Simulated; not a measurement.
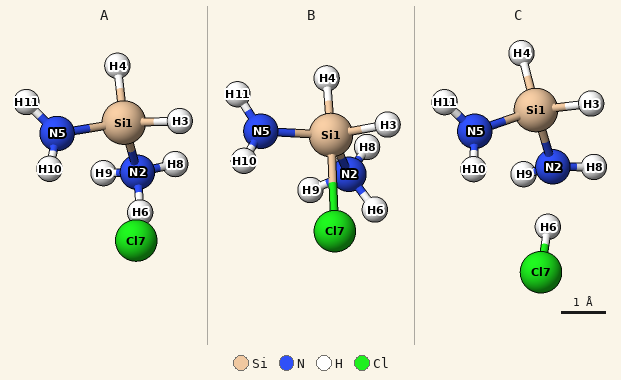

Three geometries of SiN$_{2}$H$_{7}$Cl: a saddle point and the two minima that it joins, in shuffled order. The picture is a ball-and-stick view, seen from a free direction. Sticks join atoms that are closer than about 1.2 times the sum of their covalent radii (a little more with hydrogen).

Stationary points at PBE0-D4/def2-TZVP, single-point energies with CCSD(T)/CBS, B3LYP-D4, BHLYP-D4 (def2-TZVPP where no basis is named). The energies are electronic, without zero-point or thermal terms, and both ends are the minima reached downhill from the saddle, with any fragments still in contact. CCSD(T)/CBS stands for a frozen-core estimate: MP2 correlation extrapolated from def2-TZVPP and def2-QZVPP, CCSD(T) minus MP2 from the smaller set.

> Identify the saddle point and describe the reaction.

Frame A is the saddle point. Counted by bonded pieces, C holds HCl + SiH₆N₂ and B holds SiH₇N₂Cl. From C over the saddle to B, bonds form: Si1–Cl7 (3.77 → 2.85 → 2.32 Å), N2–H6 (1.67 → 1.08 → 1.02 Å). A bond breaks: H6–Cl7 (1.36 → 1.90 → 2.47 Å). The saddle has one imaginary mode, 109i cm⁻¹. With CCSD(T)/CBS the barrier is 12.2 kJ/mol from C and 10.4 kJ/mol from B, and B lies 1.8 kJ/mol above C.

```csv
level,barrier from C (kJ/mol),barrier from B (kJ/mol),B less C (kJ/mol)
CCSD(T)/CBS,12.2,10.4,1.8
B3LYP-D4,17.3,3.2,14.1
BHLYP-D4,14.3,5.5,8.8
```

Against CCSD(T)/CBS, BHLYP-D4 comes closest on the barrier from C (+2.1 kJ/mol) and B3LYP-D4 misses most (+5.1 kJ/mol).

Wall time of the runs with 11 atoms in the input, where recorded: B3LYP-D4/def2-TZVPP (3 runs), 4.3 to 4.6 s each; BHLYP-D4/def2-TZVPP (3 runs), 4.6 to 4.9 s each; PBE0-D4/def2-TZVP vibrational analysis (3 runs), 3.4 to 3.7 min each. They ran on 4 threads of Intel Xeon at 2.5 GHz. The times give a sense of scale, and aren't a controlled comparison. The hosts were shared, and the program was a development build.
